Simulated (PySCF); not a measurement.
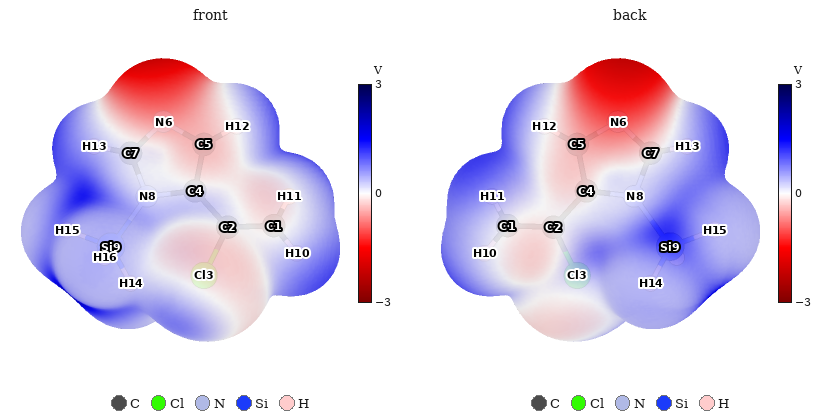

Figure. C₅H₇ClN₂Si (SMILES C=C(Cl)c1cncn1[SiH3]). The electrostatic potential painted on the density surface at 0.002 e/bohr³, seen from the front and from behind; red is negative and blue positive.

Geometry: GFN2-xTB.

Theory: PySCF, CAM-B3LYP/def2-SVPD, SCF density, gas phase.

The calculation's input:

```
{"job": {"kind": "uv", "xc": "CAM-B3LYP", "basis": "def2-SVPD", "nstates": 8, "ntriplets": 3}, "charge": 0, "multiplicity": 1}
C      2.738717    -0.244374    -0.035280
C      1.469167    -0.406646     0.324852
Cl     1.050632    -1.705165     1.400964
C      0.376820     0.439326    -0.079961
C      0.433626     1.725163    -0.573219
N     -0.816178     2.184058    -0.814942
C     -1.610386     1.208677    -0.482834
N     -0.960858     0.109196    -0.020013
Si    -1.770107    -1.391558     0.434779
H      3.516316    -0.889469     0.329613
H      3.018793     0.543339    -0.709614
H      1.292636     2.340134    -0.750595
H     -2.678005     1.248863    -0.557387
H     -1.149153    -2.488413    -0.296774
H     -3.126308    -1.168378    -0.069808
H     -1.793310    -1.495808     1.888807
```

Run with:

```sh
OMP_NUM_THREADS=1 python probes_run.py task.json out
```

Describe the electrostatic potential map.

Answer. The most negative region (about −2.0 V) lies over N6, the most positive (about +1.9 V) over Si9. Cl3 shows a σ-hole: about +0.8 V at the tip opposite its bond, against about −0.1 V on its flanks. N6 is a likely acceptor of a hydrogen bond.

How polar is the molecule by this calculation?

Answer. Its dipole moment is 2.30 D.

The TDDFT CAM-B3LYP/def2-SVPD run behind this (16 atoms in its input) took 64 s (wall time) on one thread of Arm Neoverse V2, with a peak memory of 1.2 GiB. The host was shared with other jobs, which can slow a run.
